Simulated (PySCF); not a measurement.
# NMR shielding calculation of C₂H₈B₂F₂Si

System: C₂H₈B₂F₂Si, SMILES CB(C)[SiH2]B(F)F.
Method: GIAO WP04/def2-SVPD NMR shielding, non-relativistic, gas phase (PySCF 2.14.0).

Some settings of this run were made unusual or wrong on purpose. The geometry comes from this level: GFN2-xTB. Figures and captions count atoms from 1; the log counts them from 0 in places.

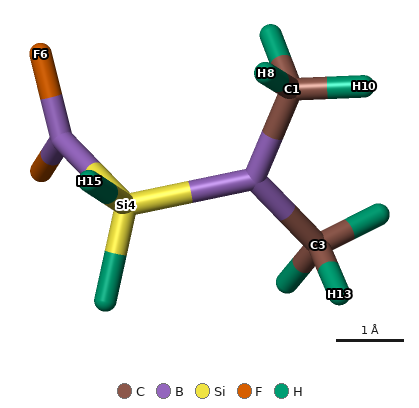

*The structure (stick view, seen at a tilt; atoms are numbered from 1 in the order of the input).*

**Input file**
```
{"job": {"kind": "nmr", "xc": "WP04", "basis": "def2-SVPD", "pop": true, "scf": {"guess": "1e", "max_cycle": 79}}, "charge": 0, "multiplicity": 1}
C     -1.002518     1.460680     0.605417
B     -0.647232     0.037219     0.032483
C     -1.479258    -1.214096     0.499702
Si     0.864019    -0.169553    -1.226066
B      2.558031    -0.173651    -0.193458
F      3.151804     0.927142     0.245058
F      3.171452    -1.262396     0.244678
H     -0.981157     2.242430    -0.152022
H     -0.238677     1.741096     1.333961
H     -1.960163     1.515501     1.119851
H     -0.903681    -2.137204     0.541978
H     -1.990661    -1.084166     1.452440
H     -2.258061    -1.386339    -0.246695
H      0.786416    -1.396418    -2.043948
H      0.925273     0.907746    -2.235292
```

The first line tells a small driver script what to run in PySCF; the rest is the geometry in Å.

Hardware: 1 CPU thread, shared host.

Run as:
```bash
OMP_NUM_THREADS=1 python <driver script> task.json out
```

**The program's output**
```
final grid: 122944 points
cycle   1  E = -283.3499082023  dE =  2.664e+02  |g| = 1.629e+01  |ddm| = 2.710e+02
cycle   2  E = -366.7128318226  dE = -8.336e+01  |g| = 1.277e+01  |ddm| = 2.904e+02
cycle   3  E = -517.5177910201  dE = -1.508e+02  |g| = 9.917e+00  |ddm| = 1.892e+02
cycle   4  E = -517.2058711199  dE =  3.119e-01  |g| = 1.232e+01  |ddm| = 1.846e+02
cycle   5  E = -614.7038365068  dE = -9.750e+01  |g| = 5.786e+00  |ddm| = 5.267e+01
cycle   6  E = -613.8961182455  dE =  8.077e-01  |g| = 5.800e+00  |ddm| = 1.350e+01
cycle   7  E = -624.0703065445  dE = -1.017e+01  |g| = 3.517e+00  |ddm| = 8.831e+00
cycle   8  E = -629.4287925350  dE = -5.358e+00  |g| = 1.493e+00  |ddm| = 7.530e+00
cycle   9  E = -628.2542842247  dE =  1.175e+00  |g| = 2.017e+00  |ddm| = 3.550e+00
cycle  10  E = -629.9066863152  dE = -1.652e+00  |g| = 3.429e-01  |ddm| = 2.794e+00
cycle  11  E = -629.9269825271  dE = -2.030e-02  |g| = 2.414e-01  |ddm| = 1.024e+00
cycle  12  E = -629.9419270240  dE = -1.494e-02  |g| = 4.574e-02  |ddm| = 3.925e-01
cycle  13  E = -629.9424681689  dE = -5.411e-04  |g| = 1.234e-02  |ddm| = 9.244e-02
cycle  14  E = -629.9424965438  dE = -2.837e-05  |g| = 6.283e-03  |ddm| = 2.143e-02
cycle  15  E = -629.9425034423  dE = -6.899e-06  |g| = 1.493e-03  |ddm| = 7.088e-03
cycle  16  E = -629.9425038771  dE = -4.348e-07  |g| = 2.906e-04  |ddm| = 2.526e-03
cycle  17  E = -629.9425038958  dE = -1.865e-08  |g| = 1.356e-04  |ddm| = 6.392e-04
cycle  18  E = -629.9425038999  dE = -4.160e-09  |g| = 3.379e-05  |ddm| = 2.095e-04
cycle  19  E = -629.9425039002  dE = -2.676e-10  |g| = 8.088e-06  |ddm| = 7.151e-05
converged SCF energy = -629.9425039002

GIAO shielding tensors (ppm)
atom      isotropic    diamagn.    paramagn.     s11        s22        s33       span
  0 C      167.056     224.283     -57.227    145.276    174.946    180.945     35.669
  1 B        8.743     192.704    -183.960    -57.893    -41.766    125.889    183.782
  2 C      166.181     231.308     -65.127    147.269    170.688    180.585     33.316
  3 Si     509.290     886.665    -377.375    474.327    513.707    539.835     65.508
  4 B       73.417     191.179    -117.761     37.852     84.129     98.271     60.418
  5 F      241.191     470.754    -229.563     56.766    299.360    367.445    310.679
  6 F      240.581     469.482    -228.901     56.336    299.345    366.062    309.725
  7 H       30.579      28.461       2.117     26.832     30.548     34.356      7.525
  8 H       31.197      29.610       1.587     27.641     30.810     35.140      7.499
  9 H       30.628      30.037       0.591     27.457     29.888     34.538      7.081
 10 H       30.424      30.891      -0.467     27.032     30.420     33.821      6.789
 11 H       30.649      29.862       0.788     27.548     29.901     34.499      6.951
 12 H       31.281      27.170       4.111     27.673     30.375     35.795      8.122
 13 H       29.122      34.368      -5.245     26.446     27.357     33.564      7.118
 14 H       29.057      33.996      -4.939     26.120     27.636     33.416      7.296
```

**What the run reported**

- outcome: converged
- total energy: −629.942504 hartree
- HOMO: −9.25 eV
- LUMO: −3.79 eV
- dipole moment: 2.27 D
- isotropic shielding, C: 166.2 to 167.1 ppm
- isotropic shielding, B: 8.7 to 73.4 ppm
- isotropic shielding, Si: 509.3 ppm
- isotropic shielding, F: 240.6 to 241.2 ppm
- isotropic shielding, H: 29.1 to 31.3 ppm
- wall time: 37 s
- peak memory: 0.94 GiB

Some settings of this run were drawn to be unusual or wrong. It converged; results that depend on the unusual settings are not reference values.

Hardware used: one thread of Arm Neoverse V1. The machine was shared with other jobs.
